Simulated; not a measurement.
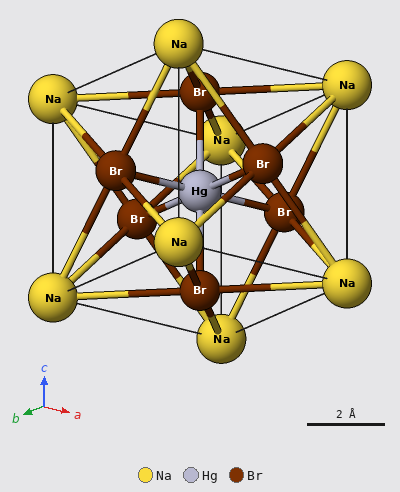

Figure 1. The input geometry (ball-and-stick view of the cell of the calculation, seen at an oblique angle). An atom can appear more than once, as a periodic image.

# NaHgBr3: geometry relaxation (part 1 of 2)

The run: geometry relaxation of NaHgBr3 (Pm-3m, 5 atoms in the cell). Method and program: DFT, r2SCAN+rVV10, plane waves, PAW, no spin polarisation.

The structure was built on a prototype by a generator; it need not be a known phase. The geometry comes from this level: PBEsol.

### Output
```
Engine: dft, aarch64-unknown-linux-gnu
Pseudopotentials: kind: paw
Pseudopotential: Na, paw, valence charge 9, recommended cutoff 500 eV (meta_gga), Na.paw
Pseudopotential: Hg, paw, valence charge 20, recommended cutoff 500 eV (meta_gga), Hg.paw
Pseudopotential: Br, paw, valence charge 7, recommended cutoff 500 eV (meta_gga), Br.paw
Functional definition: r2SCAN+rVV10
  parameter k0 = 0.174
  parameter k1 = 0.065
  parameter a1 = 4.9479
  exchange = r2scan_x(k0 = k0, k1 = k1, a1 = a1)
  correlation = r2scan_c + rvv10(11.95, 0.0093)
Crystal: 5 atoms, lattice volume = 164.216 Å³
Basis set: ecut = 500 eV, 4139 PW (Γ), exchange–correlation on 180×180×180 points (64 copies of the dense FFT grid, shifted against one another)
Bands: 30, of which v1, the nominal top of the filled ones, is band 25 counted from 1 (24 counted from 0)
Symmetry: 48 space group operations
Space group: Pm-3m (ITA 221), of the structure as read, at distance tolerance 5.5e-5 Å
k-points: 10 of 64
Non-local potential: Na, projectors of the file, l = 0: 3, l = 1: 2, l = 2: 1
Non-local potential: Hg, projectors of the file, l = 0: 3, l = 1: 2, l = 2: 2, l = 3: 1
Non-local potential: Br, projectors of the file, l = 0: 2, l = 1: 2, l = 2: 2
PAW form: soft (Blöchl's): semilocal exchange-correlation on the pseudo side does not see the compensation charge
rVV10 density: all electrons in the spheres
PAW frozen core: Na, regenerated for the run's functional (the file was generated under x = pbe(κ = 0.804, μ = 0.2195149727645171), c = pbe(β = 0.06672455060314922))
PAW frozen core: Hg, regenerated for the run's functional (the file was generated under x = pbe(κ = 0.804, μ = 0.2195149727645171), c = pbe(β = 0.06672455060314922))
PAW frozen core: Br, regenerated for the run's functional (the file was generated under x = pbe(κ = 0.804, μ = 0.2195149727645171), c = pbe(β = 0.06672455060314922))
PAW one-centre angular grid: Na, 302 points (default); XC on 339 of its mesh's 2595 points in the sphere
PAW one-centre angular grid: Hg, 590 points (default); XC on 160 Gauss nodes
PAW one-centre angular grid: Br, 302 points (default); XC on 160 Gauss nodes
Initial density: superposition of atomic densities (neutral atoms: chi_scale 0, normalization atom), corrected by the library's trained network
Initial wavefunctions: pseudopotential atomic-orbital guess
Functional: x = r2scan, c = r2scan + rvv10(b = 11.95, C = 0.0093); τ floored in thin density (d = 2e-4 eV/Å³)
SCF iter   1: F=—  HF=-23691.351546 eV  |F-HF|=—  |Δ(HF+E_count)|=         —  Δρ=5.74e-3  dr2=3.22e-2  dr2_τ=3.57e-2  ethr=1.77e-3  ⟨swp⟩=7.7  Hψ=1390  notcnv=0
preconditioner: auto → Resta (q_TF=auto, 2.238 Å⁻¹)  ε∞=3.3  [insulator: Δε(μ)=0.815 eV  Ē_g=11.043 eV  σ=0.030 eV  W_gap=0.89  n_scr=26 (ndim 8)  ℏωp=16.9 eV  f_vac=0.197  D(μ)=0.95/eV (n_scr^D=0)  ε∞_Penn≈3.3]
SCF iter   2: F=—  HF=-23691.371495 eV  |F-HF|=—  |Δ(HF+E_count)|=   1.99e-2  Δρ=2.54e-3  dr2=6.66e-3  dr2_τ=1.29e-3  ethr=6.44e-5  ⟨swp⟩=2.7  Hψ=645  notcnv=0  defer=8
SCF iter   3: F=—  HF=-23691.372325 eV  |F-HF|=—  |Δ(HF+E_count)|=   8.30e-4  Δρ=6.88e-4  dr2=8.55e-4  dr2_τ=3.71e-5  ethr=1.33e-5  ⟨swp⟩=2.0  Hψ=530  notcnv=0  defer=8
SCF iter   4: F=—  HF=-23691.372339 eV  |F-HF|=—  |Δ(HF+E_count)|=   1.37e-5  Δρ=1.15e-4  dr2=3.01e-5  dr2_τ=2.80e-6  ethr=1.71e-6  ⟨swp⟩=2.6  Hψ=491  notcnv=0  defer=8
SCF iter   5: F=—  HF=-23691.372264 eV  |F-HF|=—  |Δ(HF+E_count)|=   7.52e-5  Δρ=4.24e-5  dr2=4.79e-6  dr2_τ=2.63e-7  ethr=6.02e-8  ⟨swp⟩=2.1  Hψ=479  notcnv=0  defer=8
SCF iter   6: F=—  HF=-23691.372264 eV  |F-HF|=—  |Δ(HF+E_count)|=   4.00e-7  Δρ=1.39e-5  dr2=4.49e-7  dr2_τ=6.45e-8  ethr=9.58e-9  ⟨swp⟩=2.0  Hψ=493  notcnv=0  defer=8
SCF iter   7: F=-23691.372263 eV  HF=-23691.372264 eV  |F-HF|=2.18e-8  |Δ(HF+E_count)|=   1.71e-8  Δρ=4.66e-6  dr2=6.78e-8  dr2_τ=9.48e-9  ethr=2.00e-10  ⟨swp⟩=9.1  Hψ=2084  notcnv=0
SCF 1 converged in 7 iterations: F = -23691.372263 eV  dr2 = 6.78e-8
  greatest PAW one-centre occupation: 1.001 electrons in one spin orbital (limit 2), on the Hg atom at site 1 (counted from 0), in its partial waves of l = 0
relax step   1: F+E_penalty+E_count = -23691.37226348 eV  Δ(F+E_penalty+E_count) = +0.000e0 eV  max|allowed force component| = 9.623e-28 eV/Å  Δτ_max = 0.0000 Å  P = +0.313 GPa  Ω = 164.216 Å³  (7 SCF iters, dr2 threshold 1.00e-7 eV, accepted)
Crystal: 5 atoms, lattice volume = 165.499 Å³
Basis set: ecut = 500 eV, 4169 PW (Γ), exchange–correlation on 180×180×180 points (64 copies of the dense FFT grid, shifted against one another)
rVV10 density: all electrons in the spheres
Initial density: handed on by an earlier stage of this run
Initial wavefunctions: those handed on with the density
iter 1 solved again at ethr=3.92e-7 eV; its pass at ethr=3.10e-3 eV (dr2=1.96e-4 eV) is discarded
SCF iter   1: F=—  HF=-23691.369842 eV  |F-HF|=—  |Δ(HF+E_count)|=         —  Δρ=2.21e-4  dr2=1.02e-4  dr2_τ=2.28e-3  ethr=3.92e-7  ⟨swp⟩=3.0  Hψ=1628  notcnv=0
preconditioner: auto → Resta (q_TF=auto, 2.235 Å⁻¹)  ε∞=3.4  [insulator: Δε(μ)=0.825 eV  Ē_g=10.964 eV  σ=0.030 eV  W_gap=0.89  n_scr=26 (ndim 8)  ℏωp=16.8 eV  f_vac=0.197  D(μ)=0.95/eV (n_scr^D=0)  ε∞_Penn≈3.4]
SCF iter   2: F=—  HF=-23691.373591 eV  |F-HF|=—  |Δ(HF+E_count)|=   3.75e-3  Δρ=1.51e-4  dr2=5.09e-5  dr2_τ=3.06e-6  ethr=2.03e-7  ⟨swp⟩=2.8  Hψ=627  notcnv=0
SCF iter   3: F=—  HF=-23691.373578 eV  |F-HF|=—  |Δ(HF+E_count)|=   1.24e-5  Δρ=8.01e-5  dr2=1.76e-5  dr2_τ=7.81e-7  ethr=1.02e-7  ⟨swp⟩=2.1  Hψ=345  notcnv=0
SCF iter   4: F=—  HF=-23691.373572 eV  |F-HF|=—  |Δ(HF+E_count)|=   6.03e-6  Δρ=2.12e-5  dr2=1.80e-6  dr2_τ=1.83e-7  ethr=3.52e-8  ⟨swp⟩=2.1  Hψ=493  notcnv=0
SCF iter   5: F=-23691.373572 eV  HF=-23691.373572 eV  |F-HF|=4.02e-8  |Δ(HF+E_count)|=   4.99e-7  Δρ=6.66e-6  dr2=8.89e-8  dr2_τ=1.15e-8  ethr=4.89e-10  ⟨swp⟩=7.5  Hψ=2247  notcnv=0
SCF 2 converged in 5 iterations: F = -23691.373572 eV  dr2 = 8.89e-8
relax step   2: F+E_penalty+E_count = -23691.37357184 eV  Δ(F+E_penalty+E_count) = -1.308e-3 eV  max|allowed force component| = 2.267e-29 eV/Å  Δτ_max = 0.0000 Å  P = +0.069 GPa  Ω = 165.499 Å³  energy of the carried Pulay correction = -2.125e-4 eV  (5 SCF iters, dr2 threshold 2.45e-7 eV, accepted)
Crystal: 5 atoms, lattice volume = 165.867 Å³
rVV10 density: all electrons in the spheres
iter 1 solved again at ethr=3.28e-8 eV; its pass at ethr=3.10e-3 eV (dr2=1.64e-5 eV) is discarded
SCF iter   1: F=—  HF=-23691.373373 eV  |F-HF|=—  |Δ(HF+E_count)|=         —  Δρ=6.17e-5  dr2=8.81e-6  dr2_τ=1.85e-4  ethr=3.28e-8  ⟨swp⟩=3.1  Hψ=1612  notcnv=0
preconditioner: auto → Resta (q_TF=auto, 2.234 Å⁻¹)  ε∞=3.4  [insulator: Δε(μ)=0.815 eV  Ē_g=10.965 eV  σ=0.030 eV  W_gap=0.89  n_scr=26 (ndim 8)  ℏωp=16.8 eV  f_vac=0.197  D(μ)=0.95/eV (n_scr^D=0)  ε∞_Penn≈3.4]
SCF iter   2: F=—  HF=-23691.373594 eV  |F-HF|=—  |Δ(HF+E_count)|=   2.21e-4  Δρ=4.11e-5  dr2=4.53e-6  dr2_τ=2.16e-7  ethr=1.76e-8  ⟨swp⟩=2.8  Hψ=599  notcnv=0
SCF iter   3: F=—  HF=-23691.373592 eV  |F-HF|=—  |Δ(HF+E_count)|=   1.20e-6  Δρ=2.19e-5  dr2=1.62e-6  dr2_τ=5.27e-8  ethr=9.07e-9  ⟨swp⟩=2.0  Hψ=330  notcnv=0
SCF iter   4: F=—  HF=-23691.373592 eV  |F-HF|=—  |Δ(HF+E_count)|=   5.76e-7  Δρ=6.23e-6  dr2=1.53e-7  dr2_τ=1.93e-8  ethr=3.24e-9  ⟨swp⟩=2.0  Hψ=455  notcnv=0
SCF iter   5: F=-23691.373592 eV  HF=-23691.373592 eV  |F-HF|=4.50e-9  |Δ(HF+E_count)|=   3.27e-8  Δρ=2.19e-6  dr2=6.71e-9  dr2_τ=9.78e-10  ethr=2.39e-11  ⟨swp⟩=7.2  Hψ=2151  notcnv=0
SCF 3 converged in 5 iterations: F = -23691.373592 eV  dr2 = 6.71e-9
relax step   3: F+E_penalty+E_count = -23691.37359180 eV  Δ(F+E_penalty+E_count) = -1.996e-5 eV  max|allowed force component| = 1.592e-28 eV/Å  Δτ_max = 0.0000 Å  P = +0.001 GPa  Ω = 165.867 Å³  energy of the carried Pulay correction = -2.731e-4 eV  (5 SCF iters, dr2 threshold 1.20e-8 eV, accepted)
rVV10 density: all electrons in the spheres
Initial wavefunctions: pseudopotential atomic-orbital guess (no wavefunctions were taken with the density)
iter 1 solved again at ethr=4.00e-7 eV; its pass at ethr=3.10e-3 eV (dr2=2.00e-4 eV) is discarded
SCF iter   1: F=—  HF=-23691.373909 eV  |F-HF|=—  |Δ(HF+E_count)|=         —  Δρ=1.74e-5  dr2=4.87e-8  dr2_τ=2.87e-7  ethr=4.00e-7  ⟨swp⟩=3.6  Hψ=2213  notcnv=0
eigensolver tolerance schedule: the retry pair's looser diagonalisation over-reported the residual by 4103.43 of it (diagonalisation noise at 1.13 of the residual, at the tolerance the schedule requests for it); recorded, not acted on — ethr = c·dr2/N_el stays at c = 1.0e-1
preconditioner: auto → Resta (q_TF=auto, 2.234 Å⁻¹)  ε∞=3.3  [insulator: Δε(μ)=0.811 eV  Ē_g=10.969 eV  σ=0.030 eV  W_gap=0.89  n_scr=26 (ndim 8)  ℏωp=16.8 eV  f_vac=0.197  D(μ)=0.95/eV (n_scr^D=0)  ε∞_Penn≈3.3]
SCF iter   2: F=—  HF=-23691.373869 eV  |F-HF|=—  |Δ(HF+E_count)|=   4.06e-5  Δρ=8.90e-6  dr2=1.40e-8  dr2_τ=6.35e-8  ethr=9.75e-11  ⟨swp⟩=3.1  Hψ=715  notcnv=0
SCF iter   3: F=—  HF=-23691.373868 eV  |F-HF|=—  |Δ(HF+E_count)|=   4.71e-7  Δρ=8.67e-7  dr2=8.77e-10  dr2_τ=5.10e-10  ethr=2.79e-11  ⟨swp⟩=2.0  Hψ=511  notcnv=0
SCF iter   4: F=—  HF=-23691.373868 eV  |F-HF|=—  |Δ(HF+E_count)|=  3.09e-10  Δρ=2.71e-7  dr2=1.43e-10  dr2_τ=6.24e-11  ethr=1.75e-12  ⟨swp⟩=2.0  Hψ=490  notcnv=0
SCF iter   5: F=-23691.373868 eV  HF=-23691.373868 eV  |F-HF|=2.55e-11  |Δ(HF+E_count)|=  3.75e-10  Δρ=9.62e-8  dr2=1.46e-11  dr2_τ=5.10e-12  ethr=1.00e-12  ⟨swp⟩=8.3  Hψ=1602  notcnv=0
SCF 4 converged in 5 iterations: F = -23691.373868 eV  dr2 = 1.46e-11
relax step   4: F+E_penalty+E_count = -23691.37386840 eV  Δ(F+E_penalty+E_count) = -2.766e-4 eV  max|allowed force component| = 8.509e-29 eV/Å  Δτ_max = 0.0000 Å  P = +0.002 GPa  Ω = 165.867 Å³  stress off target by 2.12e-3 GPa  SCF on the basis re-selected at this cell (its energy is not comparable with the rows above)  (5 SCF iters)
```

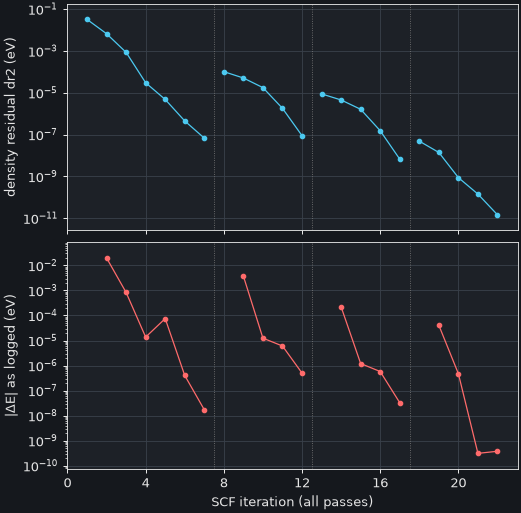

Figure 2. Convergence of the self-consistent field: density residual dr2 and size of the energy change against the SCF iteration. The dotted lines part the SCF passes of the relaxation: geometry steps, rejected trials and re-solves on a re-selected basis. The passes take 7, 5, 5 and 5 iterations.

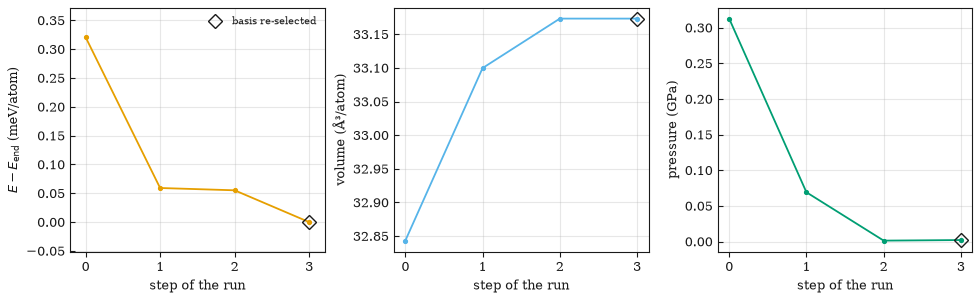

Figure 3. Progress of the relaxation, step by step (the first geometry is step 0 here and step 1 in the log). The atoms keep their places relative to the cell (all moves are under 0.005 Å). The volume changes by +1.0 %, with a = b = c 5.476 → 5.494 Å (+0.3 %). Distances before and after: Na1–Br3 3.872 → 3.885 Å, Hg2–Br3 2.738 → 2.747 Å. The space group stays Pm-3m (No. 221). After 2 geometry steps the energy has fallen by 0.3 meV per atom. All forces vanish by symmetry, so only the cell relaxes. The pressure goes from 0.31 to 0.00 GPa. A last SCF at the same geometry on a re-selected plane-wave basis shifts the energy by −0.1 meV per atom. (Atoms are counted from 1 in the order of the input.)

```
basis re-selected at this cell: Δ(F+E_penalty+E_count) = -2.766e-4 eV, ΔP = +0.001 GPa vs the last step (what re-selecting the basis moved, of the pressure what is left beyond the Pulay correction that the steps carried, after the strain that the cell walked since its last selection, with what the two solves' SCF thresholds leave and, on support functions, any second-order correction that the steps lacked; it is no measure of the basis error at this ecutwfc). This SCF's stress stands 2.12e-3 GPa from its target on what of the cell is left free (relax.cell.stress_tol is 5.00e-2 GPa) and its largest allowed force component is 8.51e-29 eV/Å (relax.f_tol is 1.00e-2 eV/Å): within both
SCF converged after 5 iterations
Free energy (F): -23691.373868 eV
Harris-Foulkes:  -23691.373868 eV  (|F-HF|=2.55e-11)
Internal energy: -23691.370731 eV  (E = F + TS)
E sigma→0 (E₀):  -23691.372300 eV
Entropy (-TS):   -0.003137 eV (-0.627 meV/atom)
Fermi energy:    2.967698 eV
--- Per-component energies (eV) ---
  E_band       = -920.629894
  E_kinetic    = 1124.049665
  E_local      = -6435.529898  (includes V_loc(G=0)·N_el)
  E_nonlocal   = 401.969146
  E_hartree    = 2588.362363
  E_xc         = -987.206942
  E_vxc        = -684.830377  (∫ρ·V_xc dr)
  E_paw        = -17050.611526  (= ΣΔE_a)
  E_vpaw       = -545.510621  (= ΣTr[D̂ρ^β])
  E_aug_tail   = 0.000358  (compensation charges beyond the density's cutoff)
  E_vtau       = 42.497249  (kinetic-family band-sum trace: ∫τ·v_τ [+ j·A + Jᵃ·Aᵃ] dr)
  E_ewald      = -3331.754121
  E_core_change = -0.649776  (= ΣΔE_core)
  E_smearing   = -0.003137  (= −TS)
  E_closure    = 0.000000  (closes the sum)
  Σ components = -23691.373868   (vs F -23691.373868, Δ=0.00e0)
--- Forces (eV/Å), atoms counted from 1 ---
  atom   1  Na    -0.00000000    -0.00000000     0.00000000
  atom   2  Hg     0.00000000    -0.00000000     0.00000000
  atom   3  Br     0.00000000     0.00000000     0.00000000
  atom   4  Br     0.00000000     0.00000000     0.00000000
  atom   5  Br     0.00000000     0.00000000     0.00000000
  max |Σ_I F_I| component: 9.02e-29 eV/Å
--- Stress (GPa, compression-positive) ---
        0.002116      -0.000000      -0.000000
       -0.000000       0.002116       0.000000
       -0.000000       0.000000       0.002116
  P = ⅓ Tr σ = 0.0021 GPa (0.021 kbar)
--- Band table (eV; the first three rows and the last of 10) ---
  k-point 0: bands = ["-113.3622", "-61.2498", "-61.2498", "-61.2498", "-51.6674", "-22.0520", "-22.0520", "-22.0520", "-12.0111", "-11.4436", "-11.4436", "-3.2799", "-3.2799", "-3.2799", "-3.0051", "-3.0051", "-0.7822", "-0.7822", "-0.7822", "1.3653", "1.3653", "1.3653", "1.5230", "1.5230", "1.5230", "1.9166", "5.8803", "9.6575", "9.6575", "10.9949"]
```

The r2SCAN+rVV10 relaxation behind this (5 atoms in its input) took 28 s (wall time) on 2 threads of Arm Neoverse V1, with a peak memory of 0.84 GiB. The command was `dft run input.yaml --threads 2 --pin off --max-ram 2211MiB --backend cpu --events-out ev --progress --plain --runs-dir out`. The host was shared with other jobs. The program was a development build.
